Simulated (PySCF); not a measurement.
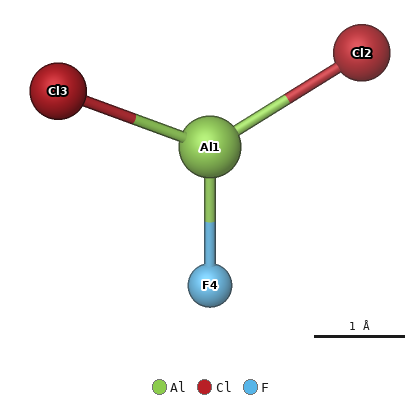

*The structure (ball-and-stick view, seen at a tilt; atoms are numbered from 1 in the order of the input). Sticks mark near contacts.*

Bond lengths as drawn: Al–Cl 2.02 Å and Al–F 1.66 Å.

# Polarizability calculation, with input and output: AlCl$_{2}$F

AlCl$_{2}$F, SMILES [F][Al]([Cl])[Cl], computed with PBE0/6-31G*, RKS (PySCF 2.14.0).

The run did not end well. The geometry comes from this level: GFN2-xTB.

## The input (job.py)
```python
import numpy
from pyscf import gto, dft
from pyscf.prop.polarizability import rks

mol = gto.M(
    atom='mol.xyz',
    charge=0,
    spin=0,
    basis='6-31g*',
    verbose=3,
    max_memory=1860,
)

ks = dft.RKS(mol, xc='pbe0')
ks.grids.level = 4
ks.conv_tol = 0.001
ks.kernel()

etot = ks.e_tot
print('E(%s) = %.9f' % ('PBE0', etot))
pol = rks.Polarizability(ks)
alpha = pol.polarizability()
print('isotropic polarizability %.4f bohr^3' % (numpy.trace(alpha) / 3))
alpha_w = pol.polarizability_with_freq(freq=0.0774)
```

## File mol.xyz
```
4
AlCl2F
Al    -0.017680    -0.029510    -0.000030
Cl     1.994930    -0.186520     0.014240
Cl    -1.111650     1.666840    -0.016240
F     -0.865600    -1.450810     0.002030
```

Launched with:
```bash
OMP_NUM_THREADS=1 python job.py
```

## The program's output
```
converged SCF energy = -1262.31275403457
E(PBE0) = -1262.312754035
isotropic polarizability 34.5162 bohr^3
```

## What the run reported

```csv
quantity,value
outcome,stopped at the time limit
basis functions,68
hardware,"1 thread of Arm Neoverse V1, 24 GiB of memory available, shared host"
wall time,4.2 min
peak memory,0.4 GiB
```

## What went wrong

The run was cut off by its time limit, so the output is incomplete.
